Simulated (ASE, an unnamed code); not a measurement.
## 1T-ZrS2 zigzag nanoribbon, bare edges, Se on S sites (60 atoms): support functions against a reference

Wanted: errors and times of a linear-scaling basis for 1T-ZrS2 zigzag nanoribbon, bare edges, Se on S sites (60 atoms). A setting counts as converged where the r.m.s. difference of forces stays under 1 % of the r.m.s. force.

Main program and level: unnamed code; Kohn-Sham DFT, PBE, PAW (set soft_2, large core), plane waves.

## 1. The structure

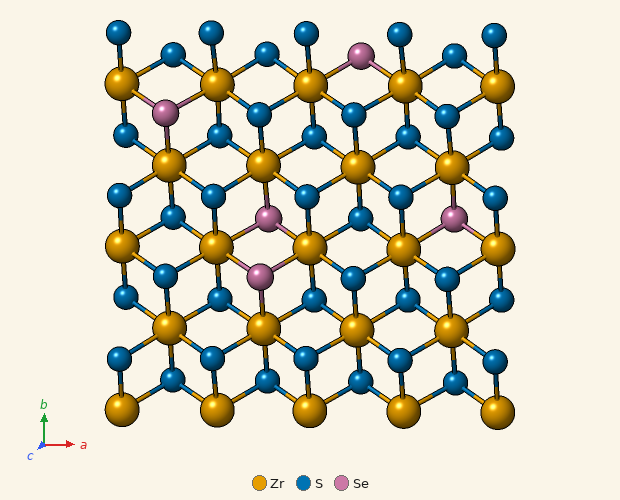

Start, viewed from the side, with the a axis across the page; zirconium orange, sulfur blue, selenium pink. Some periodic images of atoms are drawn too.

The cell holds 60 atoms: 20 Zr, 35 S and 5 Se. Cell: a = 14.640 Å, b = 24.792 Å, c = 12.920 Å, α = 90.0°, β = 90.0°, γ = 90.0°. It derives from ZrS2 (1T-ZrS2) and ZrSe2. 1T-ZrS2 (a = 3.66 Å), rectangular cell with x along the zigzag direction; strip nominally 15 Å wide, 4 periods, 10 Å of vacuum, 5 of 40 S replaced by Se at random; not relaxed, displaced by a Gaussian of 0.02 Å. Vacuum lies along b and c. The structure repeats along a.

Limits known from the start: Beside vacuum, support functions can miss their usual error bounds without a warning. The main run has no spin polarisation, so any moments at edges, vacancies or dangling bonds can't form in it. The Brillouin zone is sampled at Γ only, in a cell whose periodic width is 15 Å.

## 2. Plane-wave single point

The first run fixes the reference, at a cutoff of 420 eV.

Input file input.yaml:

```yaml
crystal:
  lattice:
    - [14.64, 0.0, 0.0]
    - [0.0, 24.79171, 0.0]
    - [0.0, 0.0, 12.92]
  atoms:
    - { symbol: Zr, position: [0.99922, 0.20177, 0.50084] }
    - { symbol: S, position: [0.00184, 0.28568, 0.61144] }
    - { symbol: S, position: [0.1239, 0.24462, 0.38374] }
    - { symbol: Zr, position: [0.12535, 0.3303, 0.49847] }
    - { symbol: S, position: [0.12443, 0.41608, 0.61267] }
    - { symbol: S, position: [0.99927, 0.37376, 0.3841] }
    - { symbol: Zr, position: [0.9997, 0.45832, 0.49832] }
    - { symbol: S, position: [0.00233, 0.54238, 0.61362] }
    - { symbol: S, position: [0.12497, 0.49992, 0.38624] }
    - { symbol: Zr, position: [0.12476, 0.58572, 0.50099] }
    - { symbol: Se, position: [0.12492, 0.67204, 0.61653] }
    - { symbol: S, position: [0.99927, 0.62795, 0.38663] }
    - { symbol: Zr, position: [0.99866, 0.71324, 0.50022] }
    - { symbol: S, position: [0.99965, 0.79774, 0.61367] }
    - { symbol: S, position: [0.12543, 0.7546, 0.38659] }
    - { symbol: Zr, position: [0.25264, 0.20221, 0.50042] }
    - { symbol: S, position: [0.2496, 0.28761, 0.61353] }
    - { symbol: S, position: [0.37626, 0.24415, 0.38793] }
    - { symbol: Zr, position: [0.37634, 0.33039, 0.50008] }
    - { symbol: Se, position: [0.37682, 0.41606, 0.61351] }
    - { symbol: S, position: [0.24991, 0.37181, 0.38987] }
    - { symbol: Zr, position: [0.25005, 0.45751, 0.49943] }
    - { symbol: S, position: [0.25263, 0.54214, 0.61641] }
    - { symbol: Se, position: [0.37925, 0.49861, 0.3868] }
    - { symbol: Zr, position: [0.37575, 0.58664, 0.50149] }
    - { symbol: S, position: [0.3741, 0.67046, 0.61186] }
    - { symbol: S, position: [0.24882, 0.62826, 0.38486] }
    - { symbol: Zr, position: [0.25267, 0.71272, 0.4992] }
    - { symbol: S, position: [0.24639, 0.79837, 0.61373] }
    - { symbol: S, position: [0.37498, 0.75659, 0.38667] }
    - { symbol: Zr, position: [0.49861, 0.20221, 0.49766] }
    - { symbol: S, position: [0.49843, 0.28873, 0.61251] }
    - { symbol: S, position: [0.62468, 0.24399, 0.38858] }
    - { symbol: Zr, position: [0.62465, 0.32927, 0.50309] }
    - { symbol: S, position: [0.62463, 0.41473, 0.61434] }
    - { symbol: S, position: [0.50079, 0.37166, 0.38791] }
    - { symbol: Zr, position: [0.49935, 0.45772, 0.50119] }
    - { symbol: S, position: [0.50143, 0.54241, 0.61383] }
    - { symbol: S, position: [0.62434, 0.49976, 0.38772] }
    - { symbol: Zr, position: [0.62703, 0.58496, 0.49945] }
    - { symbol: S, position: [0.62616, 0.67157, 0.61434] }
    - { symbol: S, position: [0.50078, 0.6276, 0.38513] }
    - { symbol: Zr, position: [0.50116, 0.71232, 0.49956] }
    - { symbol: S, position: [0.49958, 0.79826, 0.6117] }
    - { symbol: Se, position: [0.62561, 0.75479, 0.38782] }
    - { symbol: Zr, position: [0.74876, 0.20236, 0.49822] }
    - { symbol: S, position: [0.74866, 0.28672, 0.61014] }
    - { symbol: S, position: [0.87671, 0.24333, 0.3873] }
    - { symbol: Zr, position: [0.8762, 0.32961, 0.50057] }
    - { symbol: S, position: [0.87476, 0.41467, 0.61268] }
    - { symbol: S, position: [0.75024, 0.3728, 0.3866] }
    - { symbol: Zr, position: [0.74888, 0.45618, 0.50083] }
    - { symbol: S, position: [0.7511, 0.54295, 0.61225] }
    - { symbol: Se, position: [0.87368, 0.50057, 0.388] }
    - { symbol: Zr, position: [0.87794, 0.58554, 0.5019] }
    - { symbol: S, position: [0.87413, 0.67017, 0.61176] }
    - { symbol: S, position: [0.75073, 0.62875, 0.38787] }
    - { symbol: Zr, position: [0.75281, 0.71277, 0.49896] }
    - { symbol: S, position: [0.74821, 0.79817, 0.61532] }
    - { symbol: S, position: [0.87407, 0.75608, 0.38619] }
kpoints:
  mp_grid: { grid: [1, 1, 1] }
hamiltonian:
  xc: pbe
  pseudopotentials: { kind: paw, core: large }
scf:
  occupations: { method: gaussian, width: 0.025 }
output:
  forces: true
  populations: true
  dos:
    method: { smearing: { sigma: 0.08 } }
    de: 0.1
    projected: { site_lists: { S: [S], Se: [Se], Zr: [Zr] } }
  eigenvalues: true
  write_density: true
  write_potential: true
  volumetric_format: npy
```

Launch:

```
> dft run input.yaml --threads 8 --pin off --max-ram 15872MiB --backend cpu --events-out ev --progress --plain --runs-dir out
```

Numbers of over 12 decimals in the logs are rounded to 6 here.

The program printed:

```text
Engine: dft, aarch64-unknown-linux-gnu
Pseudopotentials: kind: paw
Pseudopotential: Zr, paw, valence charge 12, recommended cutoff 420 eV (normal), Zr.paw
Pseudopotential: S, paw, valence charge 6, recommended cutoff 420 eV (normal), S.paw
Pseudopotential: Se, paw, valence charge 6, recommended cutoff 420 eV (normal), Se.paw#standard-large-core
[... 5 lines on functional and potentials left out ...]
Crystal: 60 atoms, lattice volume = 4689.322 Å³
Basis set: ecut = 420 eV, 91781 PW (Γ), exchange–correlation on 200×360×180 points (8 copies of the dense FFT grid, shifted against one another)
Bands: 300, of which v1, the nominal top of the filled ones, is band 240 counted from 1 (239 counted from 0)
Symmetry: 1 space group operations
Space group: P1 (ITA 1), of the structure as read, at distance tolerance 1.7e-4 Å
k-points: 1
[... 7 lines on functional and potentials left out ...]
Initial density: superposition of atomic densities (neutral atoms: chi_scale 0, normalization atom)
Initial wavefunctions: pseudopotential atomic-orbital guess
Functional: x = pbe(κ = 0.804, μ = 0.219515), c = pbe(β = 0.066725)
SCF iter   1: F=—  HF=-128234.637738 eV  |F-HF|=—  |Δ(HF+E_count)|=         —  Δρ=3.04e-2  dr2=2.68e2  ethr=3.10e-3  ⟨swp⟩=8.0  Hψ=1345  notcnv=0  defer=1
preconditioner: auto → Resta (q_TF=auto, 1.866 Å⁻¹)  ε∞=2.6  [insulator: Δε(μ)=0.870 eV  Ē_g=7.705 eV  σ=0.025 eV  W_gap=1.00  n_scr=524 (ndim 8)  ℏωp=9.7 eV  f_vac=0.620  D(μ)=0.00/eV (n_scr^D=0)  ε∞_Penn≈2.6  vacuum switching on, ρ_ref=4.3e-3 e/Å³]
SCF iter   2: F=—  HF=-128979.882749 eV  |F-HF|=—  |Δ(HF+E_count)|=    7.45e2  Δρ=1.29e-1  dr2=2.35e4  ethr=3.10e-3  ⟨swp⟩=26.0  Hψ=2220  notcnv=0  defer=57  recentre
preconditioner: auto → LDOS  [metal: Δε(μ)=0.022 eV  Ē_g=8.975 eV  σ=0.025 eV  W_gap=0.46  n_scr=524 (ndim 8)  ℏωp=9.3 eV  f_vac=0.616  D(μ)=82.30/eV (n_scr^D=436)  β→1.0]
SCF iter   3: F=—  HF=-128224.734755 eV  |F-HF|=—  |Δ(HF+E_count)|=    7.55e2  Δρ=2.59e-2  dr2=2.37e2  ethr=3.10e-3  ⟨swp⟩=14.0  Hψ=1653  notcnv=0  defer=56
SCF iter   4: F=—  HF=-128211.178773 eV  |F-HF|=—  |Δ(HF+E_count)|=    1.36e1  Δρ=2.04e-2  dr2=5.83e1  ethr=3.10e-3  ⟨swp⟩=8.0  Hψ=437  notcnv=0  defer=51
SCF iter   5: F=—  HF=-128207.045627 eV  |F-HF|=—  |Δ(HF+E_count)|=    4.13e0  Δρ=2.33e-2  dr2=2.97e2  ethr=3.10e-3  ⟨swp⟩=4.0  Hψ=523  notcnv=0  defer=52  recentre
SCF iter   6: F=—  HF=-128217.957692 eV  |F-HF|=—  |Δ(HF+E_count)|=    1.09e1  Δρ=1.72e-2  dr2=2.12e2  ethr=3.10e-3  ⟨swp⟩=13.0  Hψ=820  notcnv=0  defer=52
SCF iter   7: F=—  HF=-128217.662111 eV  |F-HF|=—  |Δ(HF+E_count)|=   2.96e-1  Δρ=1.64e-2  dr2=2.17e2  ethr=3.10e-3  ⟨swp⟩=7.0  Hψ=492  notcnv=0  defer=54
SCF iter   8: F=—  HF=-128209.119921 eV  |F-HF|=—  |Δ(HF+E_count)|=    8.54e0  Δρ=1.49e-2  dr2=1.80e2  ethr=3.10e-3  ⟨swp⟩=2.0  Hψ=415  notcnv=0  defer=55
SCF iter   9: F=—  HF=-128215.346622 eV  |F-HF|=—  |Δ(HF+E_count)|=    6.23e0  Δρ=2.88e-2  dr2=6.39e2  ethr=3.10e-3  ⟨swp⟩=9.0  Hψ=1176  notcnv=0  defer=52  recentre
SCF iter  10: F=—  HF=-128203.439751 eV  |F-HF|=—  |Δ(HF+E_count)|=    1.19e1  Δρ=7.61e-3  dr2=3.16e1  ethr=3.10e-3  ⟨swp⟩=5.0  Hψ=402  notcnv=0  defer=51
[...]
SCF iter  18: F=—  HF=-128202.404369 eV  |F-HF|=—  |Δ(HF+E_count)|=   5.05e-4  Δρ=1.39e-4  dr2=6.25e-3  ethr=3.77e-6  ⟨swp⟩=2.0  Hψ=255  notcnv=0  defer=50
SCF iter  19: F=—  HF=-128202.404209 eV  |F-HF|=—  |Δ(HF+E_count)|=   1.60e-4  Δρ=7.58e-5  dr2=2.02e-3  ethr=1.30e-6  ⟨swp⟩=2.0  Hψ=366  notcnv=0  defer=50
SCF iter  20: F=—  HF=-128202.404165 eV  |F-HF|=—  |Δ(HF+E_count)|=   4.43e-5  Δρ=4.47e-5  dr2=3.14e-4  ethr=4.21e-7  ⟨swp⟩=1.0  Hψ=250  notcnv=0  defer=50
SCF iter  21: F=—  HF=-128202.404154 eV  |F-HF|=—  |Δ(HF+E_count)|=   1.11e-5  Δρ=2.87e-5  dr2=1.49e-4  ethr=6.53e-8  ⟨swp⟩=5.0  Hψ=404  notcnv=0  defer=50
SCF iter  22: F=—  HF=-128202.404154 eV  |F-HF|=—  |Δ(HF+E_count)|=   3.15e-7  Δρ=1.31e-5  dr2=2.98e-5  ethr=3.10e-8  ⟨swp⟩=2.0  Hψ=303  notcnv=0  defer=50
SCF iter  23: F=—  HF=-128202.403807 eV  |F-HF|=—  |Δ(HF+E_count)|=   3.47e-4  Δρ=6.61e-6  dr2=6.22e-6  ethr=6.20e-9  ⟨swp⟩=2.0  Hψ=354  notcnv=0  defer=50
SCF iter  24: F=—  HF=-128202.403807 eV  |F-HF|=—  |Δ(HF+E_count)|=   4.03e-7  Δρ=3.86e-6  dr2=2.63e-6  ethr=1.30e-9  ⟨swp⟩=3.0  Hψ=306  notcnv=0  defer=50
SCF iter  25: F=—  HF=-128202.403807 eV  |F-HF|=—  |Δ(HF+E_count)|=   1.23e-7  Δρ=2.46e-6  dr2=9.22e-7  ethr=5.48e-10  ⟨swp⟩=2.0  Hψ=325  notcnv=0  defer=50
SCF iter  26: F=—  HF=-128202.403807 eV  |F-HF|=—  |Δ(HF+E_count)|=   2.69e-8  Δρ=1.23e-6  dr2=2.25e-7  ethr=1.92e-10  ⟨swp⟩=3.0  Hψ=345  notcnv=0  defer=50
SCF iter  27: F=-128202.403807 eV  HF=-128202.403807 eV  |F-HF|=6.18e-8  |Δ(HF+E_count)|=   1.42e-8  Δρ=7.46e-7  dr2=9.44e-8  ethr=2.08e-11  ⟨swp⟩=34.0  Hψ=3541  notcnv=0
SCF 1 converged in 27 iterations: F = -128202.403807 eV  dr2 = 9.44e-8
  greatest PAW one-centre occupation: 0.996 electrons in one spin orbital (limit 2), on the Zr atom at site 0 (counted from 0), in its partial waves of l = 0
WARN: The output density's exchange-correlation potential varies sharply where the density is thin. Do not read a vacuum level from v_tot or v_xc, or from such a field of the output density. On a cell that repeats whose density bears no net charge and no dipole along the vacuum's axis use v_es (v_loc + v_h of the components); [...]
SCF converged after 27 iterations
Free energy (F): -128202.403807 eV
Harris-Foulkes:  -128202.403807 eV  (|F-HF|=6.18e-8)
Internal energy: -128202.380711 eV  (E = F + TS)
E sigma→0 (E₀):  -128202.392259 eV
Entropy (-TS):   -0.023096 eV (-0.385 meV/atom)
Fermi energy:    -1.458300 eV
--- Per-component energies (eV) ---
  E_band       = -7571.750715
  E_kinetic    = 10871.827980
  E_local      = -157875.725045  (includes V_loc(G=0)·N_el)
  E_nonlocal   = 2836.942109
  E_hartree    = 72836.522930
  E_xc         = -7574.886900
  E_vxc        = -7270.192181  (∫ρ·V_xc dr)
  E_paw        = -91101.221148  (= ΣΔE_a)
  E_vpaw       = -1807.630674  (= ΣTr[D̂ρ^β])
  E_aug_tail   = 0.000540  (compensation charges beyond the density's cutoff)
  E_ewald      = 41804.158823
  E_smearing   = -0.023096  (= −TS)
  E_closure    = -0.000000  (closes the sum)
  Σ components = -128202.403807   (vs F -128202.403807, Δ=0.00e0)
--- Forces (eV/Å), atoms counted from 1 ---
  atom   1  Zr     0.31130828     2.14849394    -0.22349738
  atom   2  S     -0.14542730    -1.50464115     0.11720467
  atom   3  S      0.10104168    -1.15749228     0.76294544
  atom   4  Zr    -0.06916513     1.02617212    -0.30859713
  atom   5  S      0.02180876    -0.77953173     0.07694005
  atom   6  S     -0.00788596    -0.72060217     0.20817236
  atom   7  Zr     0.73553256     0.23167477     0.51164665
  atom   8  S     -0.12670486    -0.37195086     0.14017061
  atom   9  S      0.07199634    -0.30941218     0.00546236
  atom  10  Zr     0.29599012     0.36958543    -0.45276960
  atom  11  Se     0.03700596    -0.76269829     1.63542933
  atom  12  S      0.16235727    -0.53544630    -0.08592232
  atom  13  Zr    -0.33625558     1.87840966    -0.76423407
  atom  14  S      0.06911158    -0.53751130    -0.70310864
[...]
atom  59  S     -0.07946121    -0.59455032    -0.85140007
  atom  60  S      0.09531247    -0.07893103     0.71462891
  max |Σ_I F_I| component: 5.99e-5 eV/Å
--- Band table (eV) ---
  k-point 0: bands = ["-51.7693", "-51.7522", "-51.7317", "-51.7125", [... 284 levels ...], "1.0769", "1.1311", "1.1605", "1.1772", "1.1989", "1.2269", "1.3526", "1.3883", "1.4469", "1.5027", "1.6517", "1.6774"]
--- Löwdin populations: 60 sites ---
  site symbol       q [e]
     0     Zr     11.4167
     1      S      6.3239
     2      S      6.2979
[...]
59      S      6.2764
  spilling = 0.005831 (of n_electrons = 480.000000)
```

Wall time 59 s (8 threads of Arm Neoverse V2, shared host); peak memory 4.6 GiB.

The program notes that potentials were chosen by core size and the exchange-correlation potential is rough where the density is thin.

The run gave:

| Quantity | Value |
| --- | --- |
| free energy | -128202.4038 eV |
| free energy per atom | -2136.7067 eV/atom |
| SCF cycles | 27 |
| r.m.s. force component | 0.7508 eV/Å |
| longest force | 2.378 eV/Å |
| Fermi energy | -1.458 eV |
| levels partly filled by over 2 per cent | 2 |
| spilling of the projection | 0.005831 |

Neighbours are counted within 3.02 Å (S-Zr), 3.02 Å (Zr-Se).

Length of the force by element and coordination:

```tsv
element	coordination	atoms	mean length of the force (eV/Å)	spread	least	most
S	all	35	0.852	0.402	0.255	1.95
S	1	4	1	0.0649	0.888	1.04
S	2	3	0.782	0.0446	0.725	0.834
S	3	28	0.838	0.445	0.255	1.95
Se	all	5	1.91	0.385	1.23	2.38
Se	2	1	1.23	0	1.23	1.23
Se	3	4	2.08	0.203	1.80	2.38
Zr	all	20	1.53	0.489	0.655	2.28
Zr	3	4	2.15	0.0899	2.04	2.28
Zr	6	16	1.37	0.419	0.655	2.12
```

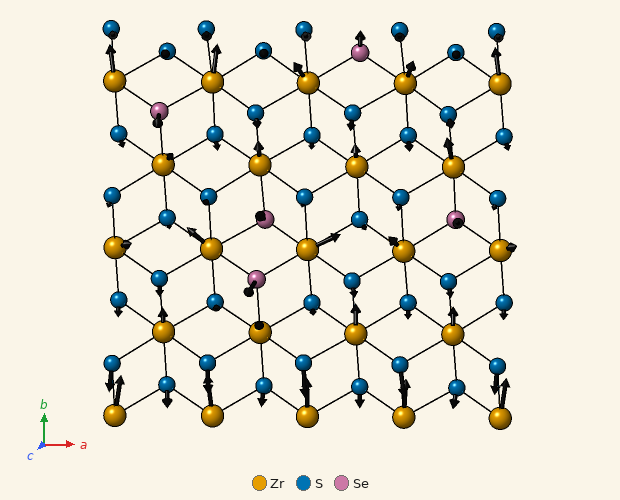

Forces as arrows; the longest in the cell is 2.38 eV/Å. Some periodic images of atoms are drawn too.

Löwdin charges by element and coordination (they lack the spilled electrons, 0.047 e an atom on average):

```tsv
element	coordination	atoms	mean charge (e)	spread	least	most
S	all	35	-0.305	0.0466	-0.355	-0.197
S	1	4	-0.202	0.0028	-0.205	-0.197
S	2	3	-0.274	0.0039	-0.276	-0.268
S	3	28	-0.324	0.0272	-0.355	-0.246
Se	all	5	-0.218	0.037	-0.244	-0.145
Se	2	1	-0.145	0	-0.145	-0.145
Se	3	4	-0.236	0.0064	-0.244	-0.227
Zr	all	20	0.729	0.0754	0.580	0.806
Zr	3	4	0.583	0.0025	0.580	0.587
Zr	6	16	0.766	0.02	0.726	0.806
```

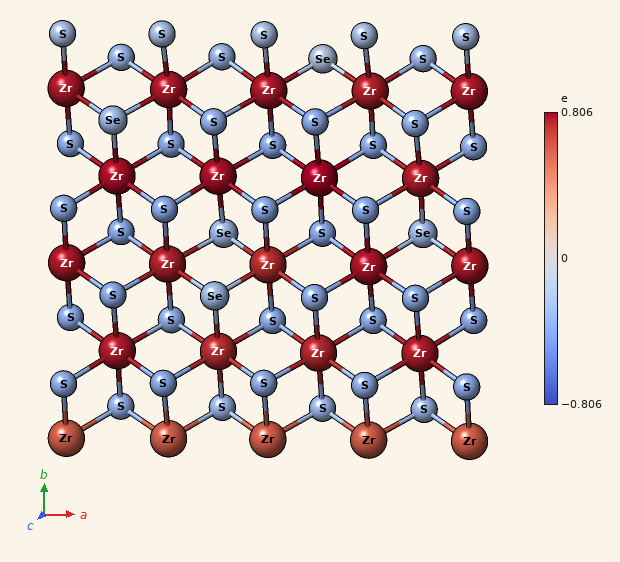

Atoms coloured by Löwdin charge. Some periodic images of atoms are drawn too.

States in the cell by windows of 1 eV, zero at the Fermi level; the larger projections on atomic orbitals stand beside the total:

```tsv
from (eV)	to (eV)	total	S p	Zr d	Se p	S s
-18	-14	0.0	0.0	0.0	0.0	0.0
-14	-13	10.6	0.1	0.6	0.0	7.3
-13	-12	31.4	0.2	3.0	0.0	21.1
-12	-11	25.4	0.2	2.4	0.0	18.6
-11	-10	12.6	0.1	0.6	0.0	11.5
-10	-6	0.0	0.0	0.0	0.0	0.0
-6	-5	5.9	3.5	1.4	0.3	0.1
-5	-4	34.2	21.3	7.8	2.1	0.7
-4	-3	65.5	40.8	15.8	5.0	1.1
-3	-2	60.8	38.8	12.5	6.4	1.0
-2	-1	39.7	29.0	4.0	5.3	0.4
-1	0	36.9	23.6	8.3	2.9	0.2
0	1	34.0	8.7	20.6	0.8	0.4
1	2	39.6	6.9	29.1	0.8	0.2
```

The curve was stored every 0.10 eV, coarse against its broadening of 0.08 eV, so these counts are rough.

The stored curve holds about 323 of the 480 electrons; the rest, give or take the few that broadening carries across the Fermi level, lie in deeper levels below its range.

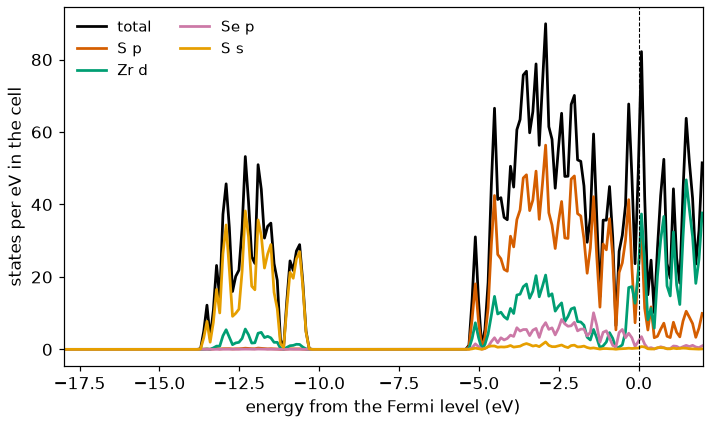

Total and projected density of states, with the broadening of the input.

The levels nearest the highest filled one (over half full), pooled over k-points and spins:

```tsv
level less the highest filled one (eV)	occupation
-0.265	2
-0.254	2
-0.236	2
-0.211	2
-0.0884	2
0	1.47
0.0224	0.527
0.0803	0
0.0903	0
0.0931	0
0.115	0
0.118	0
```

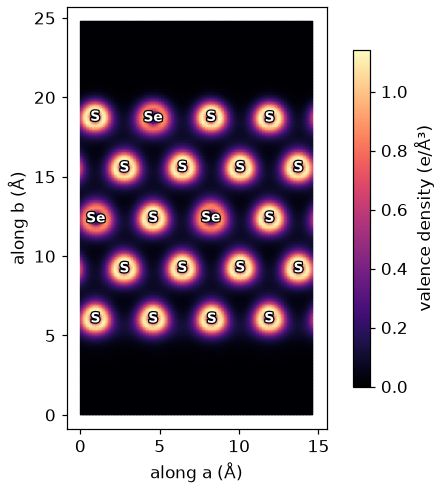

Valence density in the ab plane at fractional z = 0.384, with atoms of S and Se within 0.2 Å of it. It is the smooth field of the valence electrons, not physical close to the nuclei. The map starts off the cell's origin, so that atoms lie inside it.

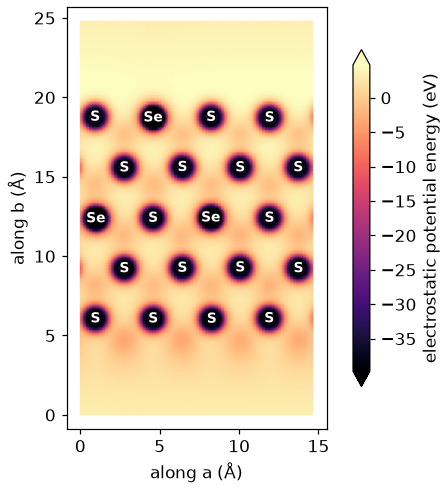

Electrostatic potential energy in the ab plane at fractional z = 0.384, with atoms of S and Se within 0.2 Å of it. With pseudopotentials it is smooth inside the atoms' cores, unlike the true potential. The map starts off the cell's origin, so that atoms lie inside it.

Mean Löwdin charges: S -0.31, Se -0.22, Zr +0.73 e (they miss 0.58 % of the electrons, so they add up to more than the cell's charge). Just under the Fermi level the largest share is S p (51 % of the projected weight), just over it Zr d (51 % of the projected weight).

(Continued in part 2 of 2.)

[Logs are printed without paths, hosts, clocks, repeated set-up lines and the standing remarks that a program may print on its own settings, such as how far it seeks lower states.]

[Hosts, paths, dates, database ids (printed as entryN), source tags and the programs' standing remarks are cut or masked in the printed files.]
